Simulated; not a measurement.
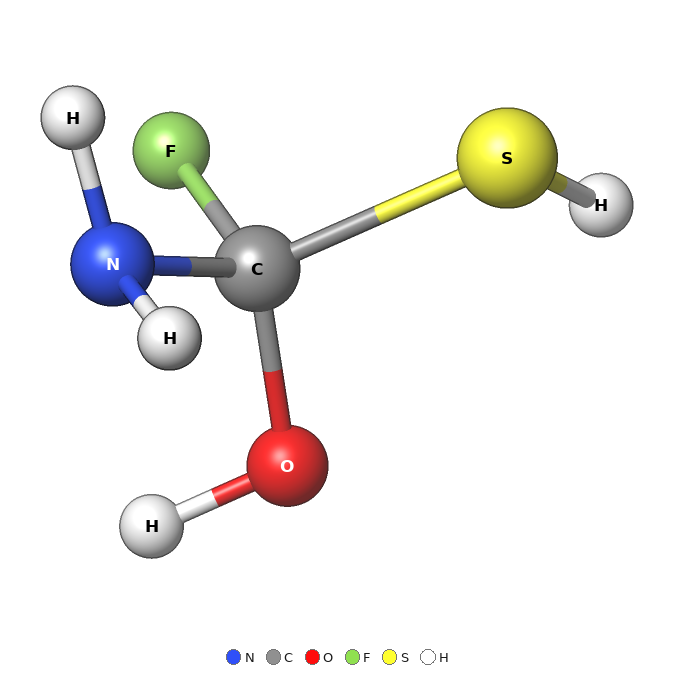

Starting geometry of the run.

Input file:

```yaml
crystal:
  periodic: [false, false, false]
  atoms:
    - {symbol: N, position_ang: [0.404054, 0.183217, -1.197785]}
    - {symbol: C, position_ang: [0.096417, -0.159258, 0.146187]}
    - {symbol: O, position_ang: [-1.045161, -0.905744, 0.215257]}
    - {symbol: F, position_ang: [1.162631, -0.901681, 0.601997]}
    - {symbol: S, position_ang: [-0.099303, 1.302816, 1.222786]}
    - {symbol: H, position_ang: [-0.300595, 0.797746, -1.583423]}
    - {symbol: H, position_ang: [1.316566, 0.613376, -1.270550]}
    - {symbol: H, position_ang: [-0.962265, -1.591500, -0.461554]}
    - {symbol: H, position_ang: [-0.483844, 0.614828, 2.310085]}
basis:
  gaussian: {orbitals: def2-SVP}
hamiltonian: {xc: {name: r2SCAN}, dispersion: d3bj}
md: {timestep: 0.5 fs, n_steps: 20, ensemble: nve, temperature: 1000, initial_velocities: maxwell_boltzmann, seed: 969}
```

It was started with:

```sh
dft run in.yaml --threads 4 --pin off --events-out ev --progress --plain --max-ram 10444MiB
```

Result (its end):

```
mean field -18177.58001263 eV, -668.0137442579 hartree, gradient 1.1e-5 eV, S^2 0.000000; 1 other end points of the search recorded, 0 dependent functions left out
the calculation of the forces begins
reference -18177.58002014 eV, -668.0137445337 hartree; 25, 25 occupied and 69, 69 virtual orbitals, 1058 factors
md step    20: t =    10.00 fs  T =   310.7 K  F+E_penalty+E_count = -18177.62765112 eV  E_kin = 0.281083 eV  conserved = -18177.34656806 eV  (30 SCF iters)
Total energy: -18177.62765863 eV, -668.0154952160 hartree
Atom 0 at     0.430090     0.167271    -1.143319 Å, force    -0.638654     0.111232    -2.452100 eV/Å
Atom 1 at     0.045521    -0.162051     0.128606 Å, force     1.533702     0.262558     0.439288 eV/Å
Atom 2 at    -1.103382    -0.907965     0.187346 Å, force     1.008080    -1.097193    -0.390528 eV/Å
Atom 3 at     1.206127    -0.887787     0.572081 Å, force    -1.187794    -0.015553     0.517936 eV/Å
Atom 4 at    -0.099204     1.323205     1.244561 Å, force     0.647703     2.286950    -3.491943 eV/Å
Atom 5 at    -0.279428     0.608110    -1.737203 Å, force     0.427378    -0.062842     0.329652 eV/Å
Atom 6 at     1.393669     0.441738    -1.312830 Å, force    -0.248226     0.104938     0.258550 eV/Å
Atom 7 at    -0.864665    -1.749713    -0.311372 Å, force    -0.472149     1.229188     0.630611 eV/Å
Atom 8 at    -0.333911     0.514102     2.122883 Å, force    -1.070040    -2.819278     4.158534 eV/Å
Dipole moment:    -0.037768    -0.086783    -0.425860 e Å
```

The run converged.

Cost: the run behind this (9 atoms in its input) took 28 s on 4 threads of Intel Xeon Platinum 8488C. The host was shared with other jobs. The program was a development build.
